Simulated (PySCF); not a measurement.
# CH6FNSi: core binding energies at several levels of theory

Aim: compute the core binding energies of CH6FNSi (`CN[SiH2]F`) at several levels, and see how far they spread and what each costs.

Programs: PySCF 2.14.0, with density-fitted response routines of our own. Each step states its level of theory. These are calculated values for one molecule in the gas phase, unless marked as measured. Atoms count from 0, in the outputs and in this text.

### 1 Starting geometry

10 atoms, charge 0, multiplicity 1; geometry from: GFN2-xTB. The atoms were then displaced at random by about 0.01 Å, so the start is not that level's minimum.

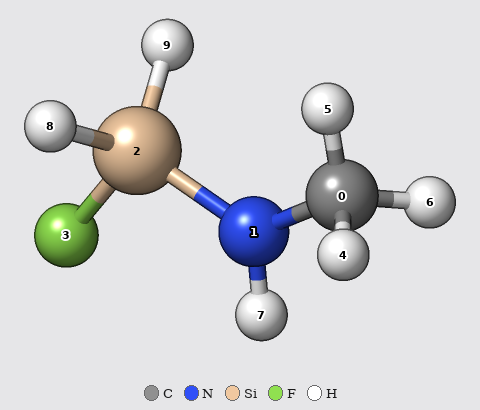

As it starts; carbon grey, nitrogen blue, silicon light orange, fluorine green, hydrogen white, atoms numbered.

### 2 Optimising the geometry at PBE0-D3(BJ)/def2-SVP

The job: settings as JSON, then the geometry in Å.

```
{"job": {"xc": "PBE0", "basis": "def2-SVP", "d3": "d3bj", "grid": 1, "shake": 0.01, "kind": "geom"}, "charge": 0, "multiplicity": 1}
C     -1.405790    -0.177240    -0.006960
N     -0.147960     0.365840    -0.401100
Si     1.355460    -0.086410     0.218240
F      2.429050     0.858540    -0.590460
H     -2.057420     0.615590     0.430770
H     -1.287790    -0.940810     0.715540
H     -1.950930    -0.568110    -0.871030
H     -0.186480     1.117240    -1.083460
H      1.561340     0.254880     1.654390
H      1.740950    -1.460430    -0.086990
```

Run with:

```console
OMP_NUM_THREADS=1 python probes_run.py task.json out
```

One launch serves the whole session: the jobs run in the order shown.

Output:

```text
step   0  E = -485.29739494  max force = 0.035959
step   1  E = -485.30079589  max force = 0.008391
step   2  E = -485.30135336  max force = 0.001753
step   3  E = -485.30144799  max force = 0.000822
step   4  E = -485.30148557  max force = 0.000568
step   5  E = -485.30185691  max force = 0.004871
step   6  E = -485.30107365  max force = 0.018308
step   7  E = -485.30249271  max force = 0.010049
step   8  E = -485.30288658  max force = 0.008010
step   9  E = -485.30469120  max force = 0.002420
step  10  E = -485.30540107  max force = 0.004275
step  11  E = -485.30616696  max force = 0.004007
step  12  E = -485.30693300  max force = 0.003767
step  13  E = -485.30716589  max force = 0.002304
step  14  E = -485.30734731  max force = 0.003778
step  15  E = -485.30758371  max force = 0.003051
step  16  E = -485.30818446  max force = 0.003076
step  17  E = -485.30841747  max force = 0.003318
step  18  E = -485.30853859  max force = 0.001644
step  19  E = -485.30856722  max force = 0.001263
step  20  E = -485.30858530  max force = 0.000754
step  21  E = -485.30861091  max force = 0.000596
step  22  E = -485.30862304  max force = 0.000441
optimisation converged
```

Wall time 56 s (1 thread of Arm Neoverse V2, shared host); peak memory 0.39 GiB.

Relaxation path: (the energy doesn't fall at every step)

| step | energy from step 0 (eV) | largest force component (eV/Å) |
| --- | --- | --- |
| 0 | 0.0000 | 1.8491 |
| 1 | -0.0925 | 0.4315 |
| 2 | -0.1077 | 0.0901 |
| 3 | -0.1103 | 0.0423 |
| 4 | -0.1113 | 0.0292 |
| 5 | -0.1214 | 0.2505 |
| 6 | -0.1001 | 0.9414 |
| 7 | -0.1387 | 0.5167 |
| 8 | -0.1494 | 0.4119 |
| 9 | -0.1985 | 0.1244 |
| 10 | -0.2179 | 0.2198 |
| 11 | -0.2387 | 0.2060 |
| 12 | -0.2595 | 0.1937 |
| 13 | -0.2659 | 0.1185 |
| 14 | -0.2708 | 0.1943 |
| 15 | -0.2773 | 0.1569 |
| 16 | -0.2936 | 0.1582 |
| 17 | -0.2999 | 0.1706 |
| 18 | -0.3032 | 0.0845 |
| 19 | -0.3040 | 0.0649 |
| 20 | -0.3045 | 0.0388 |
| 21 | -0.3052 | 0.0306 |
| 22 | -0.3055 | 0.0227 |

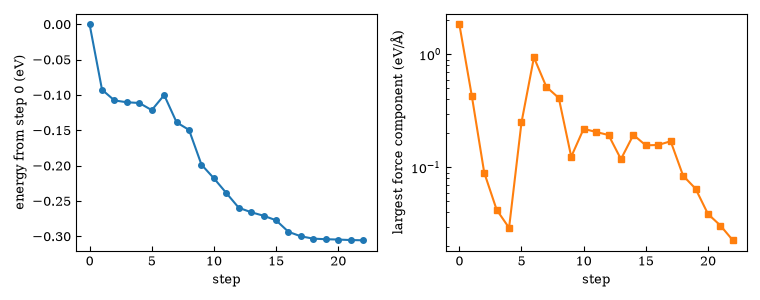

Energy and force, step by step.

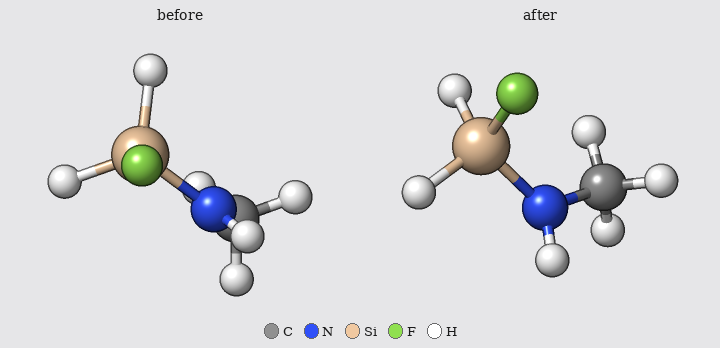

Before and after, at one scale.

Close pairs (by a distance rule), those that changed most:

| bond | before (Å) | after (Å) | change (Å) |
| --- | --- | --- | --- |
| C0–H5 | 1.058 | 1.101 | +0.043 |
| Si2–H9 | 1.459 | 1.486 | +0.027 |
| C0–N1 | 1.426 | 1.445 | +0.019 |
| N1–Si2 | 1.688 | 1.707 | +0.019 |
| C0–H4 | 1.116 | 1.105 | -0.011 |
| Si2–F3 | 1.643 | 1.632 | -0.011 |
| C0–H6 | 1.094 | 1.103 | +0.009 |
| Si2–H8 | 1.490 | 1.487 | -0.004 |

The next job starts from the end point, and lists it.

| at the end point | value |
| --- | --- |
| point group (found at 0.08 Å tolerance) | C1 |
| rotational constants (GHz, main isotopes) | 12.862, 3.340, 2.985 |
| dipole moment (D) | 2.21 |

### 3 Core holes by ΔSCF: SCAN, X2C

The job: settings as JSON, then the geometry in Å.

```
{"job": {"kind": "xps"}, "charge": 0, "multiplicity": 1}
C     -1.405749     0.210899     0.149006
N     -0.198694    -0.091685    -0.585193
Si     1.356056    -0.290312     0.090025
F      2.098077     1.110037     0.481652
H     -1.686176     1.279143     0.109504
H     -1.269690    -0.048844     1.210329
H     -2.263110    -0.377497    -0.218852
H     -0.273308     0.047076    -1.586915
H      1.227312    -1.039937     1.367551
H      2.217654    -0.950089    -0.925815
```

Level: delta-SCF UKS SCAN, pcX-2 on the ionised atom, pcseg-1 elsewhere, spin-free X2C.

Output:

```text
ground state, core basis on atom 0 (C), 121 functions
  cycle   1  E = -486.37858309  |g| = 6.20e-01
  cycle   2  E = -486.23549155  |g| = 1.08e+00
  cycle   3  E = -486.45067029  |g| = 7.70e-02
  cycle   4  E = -486.45142086  |g| = 4.63e-02
  cycle   5  E = -486.45185367  |g| = 1.12e-02
  cycle   6  E = -486.45188025  |g| = 4.04e-03
  cycle   7  E = -486.45188222  |g| = 7.86e-04
  cycle   8  E = -486.45188623  |g| = 1.40e-04
  E(ground) = -486.48378460 Eh
hole in C 1s of atom 0
  cycle   1  E = -475.17300736  |g| = 1.50e+00
  cycle   2  E = -474.44089946  |g| = 1.85e+00
  cycle   3  E = -475.68070452  |g| = 3.20e-01
  cycle   4  E = -475.71820002  |g| = 1.09e-01
  cycle   5  E = -475.72094116  |g| = 7.02e-02
  cycle   6  E = -475.72267985  |g| = 1.19e-02
  cycle   7  E = -475.72273864  |g| = 6.90e-03
  cycle   8  E = -475.72275904  |g| = 3.19e-03
  cycle   9  E = -475.72276644  |g| = 1.25e-03
  cycle  10  E = -475.72276821  |g| = 2.57e-04
  E(ion) = -475.75399839 Eh   <S^2> = 0.7705   hole on atom = 1.000   binding energy = 291.972 eV
ground state, core basis on atom 1 (N), 121 functions
  cycle   1  E = -486.46691404  |g| = 7.46e-02
  cycle   2  E = -486.46686262  |g| = 2.72e-02
  cycle   3  E = -486.46682169  |g| = 3.10e-02
  cycle   4  E = -486.46701559  |g| = 4.80e-03
  cycle   5  E = -486.46701836  |g| = 7.59e-04
  cycle   6  E = -486.46701978  |g| = 1.86e-04
  E(ground) = -486.49779183 Eh
hole in N 1s of atom 1
  cycle   1  E = -470.88300503  |g| = 1.86e+00
  cycle   2  E = -470.25199631  |g| = 2.08e+00
  cycle   3  E = -471.53364638  |g| = 4.00e-01
  cycle   4  E = -471.56678886  |g| = 2.44e-01
  cycle   5  E = -471.58496050  |g| = 6.15e-02
  cycle   6  E = -471.58622479  |g| = 7.75e-03
  cycle   7  E = -471.58625059  |g| = 3.59e-03
  cycle   8  E = -471.58625772  |g| = 1.25e-03
  cycle   9  E = -471.58625827  |g| = 3.91e-04
  E(ion) = -471.61642881 Eh   <S^2> = 0.7649   hole on atom = 1.000   binding energy = 404.943 eV
ground state, core basis on atom 2 (Si), 132 functions
  cycle   1  E = -486.55779956  |g| = 2.90e-01
  cycle   2  E = -486.55793871  |g| = 5.00e-02
  cycle   3  E = -486.55799056  |g| = 3.74e-02
  cycle   4  E = -486.55818474  |g| = 1.12e-02
  cycle   5  E = -486.55820559  |g| = 1.58e-03
  cycle   6  E = -486.55820575  |g| = 2.76e-04
  E(ground) = -486.54965880 Eh
hole in Si 1s of atom 2
  cycle   1  E = -417.60049185  |g| = 4.35e+00
  cycle   2  E = -417.63626760  |g| = 2.18e+00
  cycle   3  E = -418.20910514  |g| = 9.28e-01
  cycle   4  E = -418.57663783  |g| = 3.89e-01
  cycle   5  E = -418.63499156  |g| = 1.09e-01
  cycle   6  E = -418.64048978  |g| = 2.79e-02
  cycle   7  E = -418.64062509  |g| = 2.37e-02
  cycle   8  E = -418.64081420  |g| = 6.81e-03
  cycle   9  E = -418.64083294  |g| = 1.84e-03
  cycle  10  E = -418.64083410  |g| = 3.91e-04
  E(ion) = -418.64118154 Eh   <S^2> = 0.7523   hole on atom = 1.000   binding energy = 1847.884 eV
hole in Si 2p of atom 2
  cycle   1  E = -482.26358717  |g| = 1.23e+00
  cycle   2  E = -482.10853864  |g| = 1.14e+00
  cycle   3  E = -482.49130786  |g| = 4.14e-01
  cycle   4  E = -482.56624700  |g| = 1.28e-01
  cycle   5  E = -482.57256174  |g| = 4.22e-02
  cycle   6  E = -482.57317111  |g| = 2.45e-02
  cycle   7  E = -482.57339069  |g| = 7.01e-03
  cycle   8  E = -482.57340722  |g| = 2.09e-03
  cycle   9  E = -482.57340949  |g| = 4.25e-04
  E(ion) = -482.57691806 Eh   <S^2> = 0.7518   hole on atom = 1.003   binding energy = 108.104 eV
  2p3/2 = 107.865 eV   2p1/2 = 108.490 eV
ground state, core basis on atom 3 (F), 121 functions
  cycle   1  E = -486.49738740  |g| = 1.24e-01
  cycle   2  E = -486.49672160  |g| = 8.85e-02
  cycle   3  E = -486.49716168  |g| = 7.00e-02
  cycle   4  E = -486.49783491  |g| = 6.01e-03
  cycle   5  E = -486.49784678  |g| = 7.55e-04
  cycle   6  E = -486.49784529  |g| = 2.91e-04
  E(ground) = -486.53266068 Eh
hole in F 1s of atom 3
  cycle   1  E = -460.17476737  |g| = 2.58e+00
  cycle   2  E = -460.02368730  |g| = 2.17e+00
  cycle   3  E = -460.96077336  |g| = 4.99e-01
  cycle   4  E = -460.94623520  |g| = 4.87e-01
  cycle   5  E = -461.06532143  |g| = 4.73e-02
  cycle   6  E = -461.06649110  |g| = 9.46e-03
  cycle   7  E = -461.06653302  |g| = 3.44e-03
  cycle   8  E = -461.06653926  |g| = 1.37e-03
  cycle   9  E = -461.06654063  |g| = 3.32e-04
  E(ion) = -461.10799252 Eh   <S^2> = 0.7569   hole on atom = 1.000   binding energy = 691.840 eV
```

Run time: 20 s. Hardware: 1 thread of Arm Neoverse V2, shared host; peak memory 0.45 GiB.

The holes in one table. −ε is the ground-state orbital energy:

| hole | stands for | environment | ΔSCF (eV; 2p as the shell's mean) | −ε (eV) | ⟨S²⟩ |
| --- | --- | --- | --- | --- | --- |
| C1s on C0 | C0 | methyl carbon bonded to N | 291.97 | 274.6 | 0.770 |
| N1s on N1 | N1 | nitrogen bonded to C, Si, H | 404.94 | 385.9 | 0.765 |
| Si1s on Si2 | Si2 | silicon bonded to F, N, 2 H | 1847.88 | 1794.2 | 0.752 |
| Si2p on Si2 | Si2 | silicon bonded to F, N, 2 H | 108.07 | 96.9 | 0.752 |
| F1s on F3 | F3 | fluorine bonded to Si | 691.84 | 665.9 | 0.757 |

With the spin-orbit splitting: Si2 2p3/2 107.87, 2p1/2 108.49 eV. The table gives each 2p level as the mean over the whole 2p shell (two parts 2p3/2, one part 2p1/2), which differs a little from the single hole in the log.

### 4 Core-electron binding energies: B3LYP, X2C

Same as in step 3 but for these lines:

```diff
@@ -1,2 +1,2 @@
-{"job": {"kind": "xps"}, "charge": 0, "multiplicity": 1}
+{"job": {"kind": "xps", "xc": "B3LYP"}, "charge": 0, "multiplicity": 1}
 C     -1.405749     0.210899     0.149006
```

Method: delta-SCF UKS B3LYP, pcX-2 on the ionised atom, pcseg-1 elsewhere, spin-free X2C.

Output:

```text
ground state, core basis on atom 0 (C), 121 functions
  cycle   1  E = -486.48783244  |g| = 5.83e-01
  cycle   2  E = -486.39685570  |g| = 9.37e-01
  cycle   3  E = -486.55156228  |g| = 4.87e-02
  cycle   4  E = -486.55186020  |g| = 2.97e-02
  cycle   5  E = -486.55203666  |g| = 7.29e-03
  cycle   6  E = -486.55204661  |g| = 2.53e-03
  cycle   7  E = -486.55204912  |g| = 2.47e-04
  E(ground) = -486.55223704 Eh
hole in C 1s of atom 0
  cycle   1  E = -475.27639250  |g| = 1.51e+00
  cycle   2  E = -474.78282764  |g| = 1.72e+00
  cycle   3  E = -475.79241295  |g| = 2.58e-01
  cycle   4  E = -475.81832194  |g| = 4.78e-02
  cycle   5  E = -475.81903337  |g| = 2.55e-02
  cycle   6  E = -475.81929894  |g| = 4.34e-03
  cycle   7  E = -475.81930938  |g| = 1.25e-03
  cycle   8  E = -475.81931224  |g| = 5.71e-04
  cycle   9  E = -475.81931209  |g| = 4.43e-04
  E(ion) = -475.81951996 Eh   <S^2> = 0.7602   hole on atom = 1.000   binding energy = 292.052 eV
ground state, core basis on atom 1 (N), 121 functions
  cycle   1  E = -486.56569455  |g| = 5.32e-02
  cycle   2  E = -486.56562843  |g| = 2.55e-02
  cycle   3  E = -486.56563041  |g| = 2.56e-02
  cycle   4  E = -486.56575908  |g| = 1.83e-03
  cycle   5  E = -486.56575940  |g| = 4.27e-04
  E(ground) = -486.56606867 Eh
hole in N 1s of atom 1
  cycle   1  E = -470.99195079  |g| = 1.88e+00
  cycle   2  E = -470.48200485  |g| = 2.02e+00
  cycle   3  E = -471.65579524  |g| = 3.10e-01
  cycle   4  E = -471.68070508  |g| = 1.45e-01
  cycle   5  E = -471.68711098  |g| = 3.89e-02
  cycle   6  E = -471.68760866  |g| = 4.39e-03
  cycle   7  E = -471.68761709  |g| = 2.01e-03
  cycle   8  E = -471.68761970  |g| = 5.48e-04
  cycle   9  E = -471.68762007  |g| = 1.54e-04
  E(ion) = -471.68801545 Eh   <S^2> = 0.7585   hole on atom = 1.000   binding energy = 404.852 eV
ground state, core basis on atom 2 (Si), 132 functions
  cycle   1  E = -486.63065609  |g| = 1.70e-01
  cycle   2  E = -486.63081378  |g| = 5.10e-02
  cycle   3  E = -486.63093008  |g| = 3.26e-02
  cycle   4  E = -486.63109915  |g| = 1.15e-02
  cycle   5  E = -486.63112765  |g| = 9.57e-04
  cycle   6  E = -486.63112693  |g| = 3.01e-04
  E(ground) = -486.63177864 Eh
hole in Si 1s of atom 2
  cycle   1  E = -417.71232243  |g| = 4.39e+00
  cycle   2  E = -417.99827295  |g| = 2.04e+00
  cycle   3  E = -418.50630710  |g| = 7.64e-01
  cycle   4  E = -418.71870934  |g| = 3.48e-01
  cycle   5  E = -418.76601640  |g| = 7.98e-02
  cycle   6  E = -418.76889440  |g| = 2.32e-02
  cycle   7  E = -418.76904792  |g| = 1.08e-02
  cycle   8  E = -418.76908933  |g| = 1.72e-03
  cycle   9  E = -418.76909114  |g| = 4.45e-04
  E(ion) = -418.76970116 Eh   <S^2> = 0.7517   hole on atom = 1.000   binding energy = 1846.621 eV
hole in Si 2p of atom 2
  cycle   1  E = -482.34509893  |g| = 1.23e+00
  cycle   2  E = -482.32974160  |g| = 1.02e+00
  cycle   3  E = -482.61444916  |g| = 3.11e-01
  cycle   4  E = -482.65283407  |g| = 9.56e-02
  cycle   5  E = -482.65625639  |g| = 2.75e-02
  cycle   6  E = -482.65655458  |g| = 1.24e-02
  cycle   7  E = -482.65661108  |g| = 1.71e-03
  cycle   8  E = -482.65661301  |g| = 6.31e-04
  cycle   9  E = -482.65661269  |g| = 1.81e-04
  E(ion) = -482.65722985 Eh   <S^2> = 0.7519   hole on atom = 1.002   binding energy = 108.153 eV
  2p3/2 = 107.911 eV   2p1/2 = 108.531 eV
ground state, core basis on atom 3 (F), 121 functions
  cycle   1  E = -486.60404879  |g| = 8.53e-02
  cycle   2  E = -486.60387982  |g| = 5.19e-02
  cycle   3  E = -486.60404554  |g| = 4.08e-02
  cycle   4  E = -486.60428983  |g| = 3.81e-03
  cycle   5  E = -486.60429387  |g| = 4.48e-04
  E(ground) = -486.60444122 Eh
hole in F 1s of atom 3
  cycle   1  E = -460.28981670  |g| = 2.60e+00
  cycle   2  E = -460.28752389  |g| = 2.11e+00
  cycle   3  E = -461.13971669  |g| = 3.71e-01
  cycle   4  E = -461.12956306  |g| = 3.60e-01
  cycle   5  E = -461.18988503  |g| = 2.31e-02
  cycle   6  E = -461.19012188  |g| = 4.62e-03
  cycle   7  E = -461.19013209  |g| = 1.31e-03
  cycle   8  E = -461.19013274  |g| = 4.42e-04
  E(ion) = -461.19021729 Eh   <S^2> = 0.7547   hole on atom = 1.000   binding energy = 691.556 eV
```

It took 20 s on 1 thread of Arm Neoverse V2, shared host; peak memory 0.47 GiB.

Binding energies by hole, beside the orbital energy of the ground state; the difference holds orbital relaxation and, for a density functional, its self-interaction error:

| hole | stands for | environment | ΔSCF (eV; 2p as the shell's mean) | −ε (eV) | ⟨S²⟩ |
| --- | --- | --- | --- | --- | --- |
| C1s on C0 | C0 | methyl carbon bonded to N | 292.05 | 277.9 | 0.760 |
| N1s on N1 | N1 | nitrogen bonded to C, Si, H | 404.85 | 389.7 | 0.759 |
| Si1s on Si2 | Si2 | silicon bonded to F, N, 2 H | 1846.62 | 1803.7 | 0.752 |
| Si2p on Si2 | Si2 | silicon bonded to F, N, 2 H | 108.12 | 99.5 | 0.752 |
| F1s on F3 | F3 | fluorine bonded to Si | 691.56 | 671.3 | 0.755 |

With the spin-orbit splitting: Si2 2p3/2 107.91, 2p1/2 108.53 eV. The table gives each 2p level as the mean over the whole 2p shell (two parts 2p3/2, one part 2p1/2), which differs a little from the single hole in the log.

### 5 X-ray photoelectron lines: PBE0, X2C

Same as in step 4 but for these lines:

```diff
@@ -1,2 +1,2 @@
-{"job": {"kind": "xps", "xc": "B3LYP"}, "charge": 0, "multiplicity": 1}
+{"job": {"kind": "xps", "xc": "PBE0"}, "charge": 0, "multiplicity": 1}
 C     -1.405749     0.210899     0.149006
```

With the program's defaults for keys left out, this is: delta-SCF UKS PBE0, pcX-2 on the ionised atom, pcseg-1 elsewhere, spin-free X2C.

Output:

```text
ground state, core basis on atom 0 (C), 121 functions
  cycle   1  E = -486.13516112  |g| = 5.24e-01
  cycle   2  E = -486.08152816  |g| = 7.79e-01
  cycle   3  E = -486.18656227  |g| = 4.12e-02
  cycle   4  E = -486.18675741  |g| = 2.54e-02
  cycle   5  E = -486.18688859  |g| = 5.68e-03
  cycle   6  E = -486.18689608  |g| = 1.74e-03
  cycle   7  E = -486.18689582  |g| = 2.35e-04
  E(ground) = -486.18708648 Eh
hole in C 1s of atom 0
  cycle   1  E = -474.93375015  |g| = 1.51e+00
  cycle   2  E = -474.58862584  |g| = 1.58e+00
  cycle   3  E = -475.45091470  |g| = 2.47e-01
  cycle   4  E = -475.47459097  |g| = 4.66e-02
  cycle   5  E = -475.47529306  |g| = 2.39e-02
  cycle   6  E = -475.47554256  |g| = 3.90e-03
  cycle   7  E = -475.47555434  |g| = 1.53e-03
  cycle   8  E = -475.47555761  |g| = 1.15e-03
  cycle   9  E = -475.47555793  |g| = 3.51e-04
  E(ion) = -475.47576259 Eh   <S^2> = 0.7634   hole on atom = 1.000   binding energy = 291.470 eV
ground state, core basis on atom 1 (N), 121 functions
  cycle   1  E = -486.20117811  |g| = 7.32e-02
  cycle   2  E = -486.20114290  |g| = 2.34e-02
  cycle   3  E = -486.20111295  |g| = 2.67e-02
  cycle   4  E = -486.20125272  |g| = 2.15e-03
  cycle   5  E = -486.20125328  |g| = 3.12e-04
  E(ground) = -486.20156839 Eh
hole in N 1s of atom 1
  cycle   1  E = -470.64129107  |g| = 1.87e+00
  cycle   2  E = -470.26156657  |g| = 1.91e+00
  cycle   3  E = -471.31020486  |g| = 2.92e-01
  cycle   4  E = -471.33380746  |g| = 1.22e-01
  cycle   5  E = -471.33836349  |g| = 3.40e-02
  cycle   6  E = -471.33874709  |g| = 3.84e-03
  cycle   7  E = -471.33875498  |g| = 1.89e-03
  cycle   8  E = -471.33875787  |g| = 6.07e-04
  cycle   9  E = -471.33875749  |g| = 1.46e-04
  E(ion) = -471.33915992 Eh   <S^2> = 0.7606   hole on atom = 1.000   binding energy = 404.427 eV
ground state, core basis on atom 2 (Si), 132 functions
  cycle   1  E = -486.26540183  |g| = 2.12e-01
  cycle   2  E = -486.26548201  |g| = 4.60e-02
  cycle   3  E = -486.26544295  |g| = 4.25e-02
  cycle   4  E = -486.26578771  |g| = 8.97e-03
  cycle   5  E = -486.26580346  |g| = 8.55e-04
  cycle   6  E = -486.26580484  |g| = 2.25e-04
  E(ground) = -486.26635125 Eh
hole in Si 1s of atom 2
  cycle   1  E = -417.37902015  |g| = 4.38e+00
  cycle   2  E = -417.79648399  |g| = 1.90e+00
  cycle   3  E = -418.23833371  |g| = 6.69e-01
  cycle   4  E = -418.40078077  |g| = 2.93e-01
  cycle   5  E = -418.43439013  |g| = 6.04e-02
  cycle   6  E = -418.43606002  |g| = 1.42e-02
  cycle   7  E = -418.43611491  |g| = 7.79e-03
  cycle   8  E = -418.43613726  |g| = 1.25e-03
  cycle   9  E = -418.43613855  |g| = 3.74e-04
  E(ion) = -418.43665485 Eh   <S^2> = 0.7518   hole on atom = 1.000   binding energy = 1845.740 eV
hole in Si 2p of atom 2
  cycle   1  E = -481.99364690  |g| = 1.22e+00
  cycle   2  E = -482.03337806  |g| = 9.34e-01
  cycle   3  E = -482.27184019  |g| = 2.76e-01
  cycle   4  E = -482.30194714  |g| = 8.04e-02
  cycle   5  E = -482.30435958  |g| = 2.16e-02
  cycle   6  E = -482.30455912  |g| = 8.19e-03
  cycle   7  E = -482.30458452  |g| = 1.59e-03
  cycle   8  E = -482.30458508  |g| = 5.86e-04
  cycle   9  E = -482.30458546  |g| = 1.88e-04
  E(ion) = -482.30510314 Eh   <S^2> = 0.7524   hole on atom = 1.002   binding energy = 107.791 eV
  2p3/2 = 107.550 eV   2p1/2 = 108.168 eV
ground state, core basis on atom 3 (F), 121 functions
  cycle   1  E = -486.23942057  |g| = 1.11e-01
  cycle   2  E = -486.23930699  |g| = 4.59e-02
  cycle   3  E = -486.23929170  |g| = 4.77e-02
  cycle   4  E = -486.23962714  |g| = 2.77e-03
  cycle   5  E = -486.23962878  |g| = 3.69e-04
  E(ground) = -486.23978357 Eh
hole in F 1s of atom 3
  cycle   1  E = -459.94482249  |g| = 2.60e+00
  cycle   2  E = -460.05360823  |g| = 2.00e+00
  cycle   3  E = -460.81371128  |g| = 3.16e-01
  cycle   4  E = -460.81194410  |g| = 2.82e-01
  cycle   5  E = -460.84881648  |g| = 1.79e-02
  cycle   6  E = -460.84895321  |g| = 3.51e-03
  cycle   7  E = -460.84895932  |g| = 1.07e-03
  cycle   8  E = -460.84895919  |g| = 3.91e-04
  E(ion) = -460.84904378 Eh   <S^2> = 0.7552   hole on atom = 1.000   binding energy = 690.917 eV
```

It took 20 s on 1 thread of Arm Neoverse V2, shared host; peak memory 0.47 GiB.

Binding energies by hole, beside the orbital energy of the ground state; the difference holds orbital relaxation and, for a density functional, its self-interaction error:

| hole | stands for | environment | ΔSCF (eV; 2p as the shell's mean) | −ε (eV) | ⟨S²⟩ |
| --- | --- | --- | --- | --- | --- |
| C1s on C0 | C0 | methyl carbon bonded to N | 291.47 | 279.2 | 0.763 |
| N1s on N1 | N1 | nitrogen bonded to C, Si, H | 404.43 | 391.5 | 0.761 |
| Si1s on Si2 | Si2 | silicon bonded to F, N, 2 H | 1845.74 | 1807.5 | 0.752 |
| Si2p on Si2 | Si2 | silicon bonded to F, N, 2 H | 107.76 | 100.2 | 0.752 |
| F1s on F3 | F3 | fluorine bonded to Si | 690.92 | 673.7 | 0.755 |

With the spin-orbit splitting: Si2 2p3/2 107.55, 2p1/2 108.17 eV. The table gives each 2p level as the mean over the whole 2p shell (two parts 2p3/2, one part 2p1/2), which differs a little from the single hole in the log.

(Continued in part 2 of 3.)
